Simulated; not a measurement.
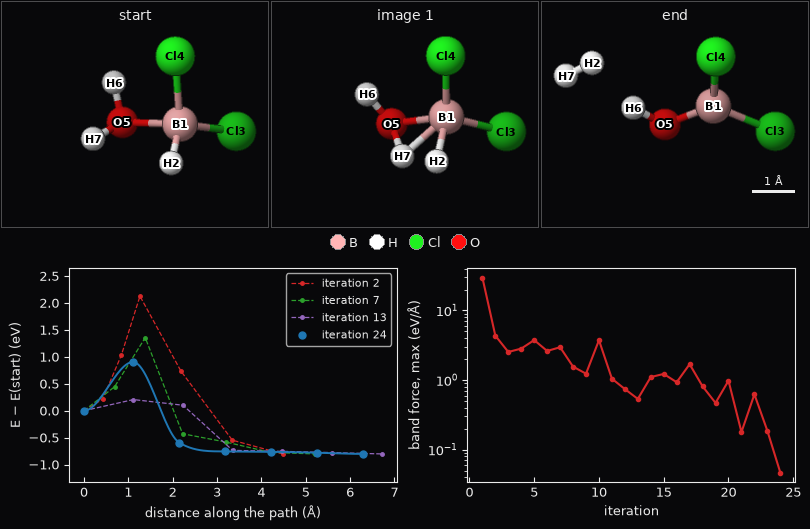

A search for the minimum-energy path of BH3OCl2 by the nudged elastic band. Images are numbered from 0 (start) to 6 (end). The plot follows the band through its iterations. A ball-and-stick model, seen at a tilt.

All numbers below come from RKS PBE-D4/def2-SVP.

The input:
```yaml
crystal:
  periodic: [false, false, false]
  atoms:
    - { symbol: B, position_ang: [0.083708, -0.030868, 0.102771] }
    - { symbol: H, position_ang: [0.059959, 0.582893, 1.153382] }
    - { symbol: Cl, position_ang: [1.534522, 0.219497, -0.939712] }
    - { symbol: Cl, position_ang: [-1.532192, -0.060948, -0.791998] }
    - { symbol: O, position_ang: [0.183446, -1.643445, 0.622897] }
    - { symbol: H, position_ang: [-0.460023, -2.09154, 0.021857] }
    - { symbol: H, position_ang: [-0.23502, -1.66309, 1.510004] }
basis:
  gaussian: { orbitals: def2-SVP }
hamiltonian:
  xc: pbe
  dispersion: d4
neb:
  order_check: false
  images: 5
  f_tol: 0.05
  max_iterations: 60
  final_atoms:
    - { symbol: B, position_ang: [0.50244205, -0.268123, -0.7775876] }
    - { symbol: H, position_ang: [-1.35993469, -0.99814291, 1.91274438] }
    - { symbol: Cl, position_ang: [1.54655982, 0.06564836, -2.1545598] }
    - { symbol: Cl, position_ang: [-0.96084964, 0.71842645, -0.52420894] }
    - { symbol: O, position_ang: [0.82943505, -1.2682646, 0.0648375] }
    - { symbol: H, position_ang: [0.18541481, -1.36627229, 0.7949965] }
    - { symbol: H, position_ang: [-1.1086674, -1.57077303, 2.36297897] }
  initial_path:
    images:
      - { positions_ang: [[0.083708, -0.030868, 0.102771], [0.059959, 0.582893, 1.153382], [1.534522, 0.219497, -0.939712], [-1.532192, -0.060948, -0.791998], [0.183446, -1.643445, 0.622897], [-0.460023, -2.09154, 0.021857], [-0.23502, -1.66309, 1.510004]] }
      - { positions_ang: [[0.04870152, -0.01894163, 0.07194317], [0.03204352, 0.3824211, 1.28562374], [1.55306069, 0.17004567, -0.93188209], [-1.56471817, -0.05163786, -0.83566032], [0.15621277, -1.63601221, 0.59026542], [-0.44820145, -2.1322487, -0.01913982], [-0.14269888, -1.40112737, 1.5180509]] }
      - { positions_ang: [[0.01369503, -0.00701525, 0.04111534], [0.00412805, 0.1819492, 1.41786547], [1.57159938, 0.12059435, -0.92405219], [-1.59724435, -0.04232773, -0.87932263], [0.12897953, -1.62857942, 0.55763385], [-0.4363799, -2.17295741, -0.06013663], [-0.05037775, -1.13916474, 1.5260978]] }
      - { positions_ang: [[-0.02131145, 0.00491112, 0.0102875], [-0.02378743, -0.0185227, 1.55010721], [1.59013808, 0.07114302, -0.91622228], [-1.62977052, -0.03301759, -0.92298495], [0.1017463, -1.62114663, 0.52500227], [-0.42455835, -2.21366611, -0.10113345], [0.04194337, -0.87720211, 1.5341447]] }
      - { positions_ang: [[0.15327305, -0.08610025, -0.25233753], [-0.46916985, -0.34506277, 1.67098627], [1.57561199, 0.06931147, -1.32900146], [-1.40679689, 0.21746376, -0.79005961], [0.34430922, -1.50351929, 0.37161401], [-0.22123396, -1.93120151, 0.19757654], [-0.34159355, -1.10839241, 1.81042279]] }
      - { positions_ang: [[0.32785755, -0.17711162, -0.51496257], [-0.91455227, -0.67160284, 1.79186532], [1.56108591, 0.06747992, -1.74178063], [-1.18382326, 0.4679451, -0.65713428], [0.58687214, -1.38589194, 0.21822576], [-0.01790957, -1.6487369, 0.49628652], [-0.72513048, -1.33958272, 2.08670088]] }
      - { positions_ang: [[0.50244205, -0.268123, -0.7775876], [-1.35993469, -0.99814291, 1.91274438], [1.54655982, 0.06564836, -2.1545598], [-0.96084964, 0.71842645, -0.52420894], [0.82943505, -1.2682646, 0.0648375], [0.18541481, -1.36627229, 0.7949965], [-1.1086674, -1.57077303, 2.36297897]] }
```

Run as
```bash
dft run input.yaml --threads 2 --pin off --max-ram 3072MiB --backend cpu --events-out ev --progress --plain --runs-dir out
```

Question: Did the band converge, and can the barrier be trusted?

Answer: The result is final at these settings. The band converged in 24 iterations. The largest component of the band force went from 30 to 0.047 eV/Å. The climbing image converged on the top of the path. Its vibrational analysis gives one imaginary mode (1213i cm⁻¹), as a transition state must have. The first iteration put the highest image at 5.27 eV. Forward barrier 0.90 eV, backward barrier 1.71 eV, with image 1 at the top; the reaction energy is −0.80 eV.

Wall times: PBE-D4/def2-SVP vibrational analysis, 25 s; PBE-D4/def2-SVP path search (7 atoms), 2 min. They ran on 2 threads of Arm Neoverse V2. Each time covers all that its run computed. The hosts were shared with other jobs. The program was a development build.
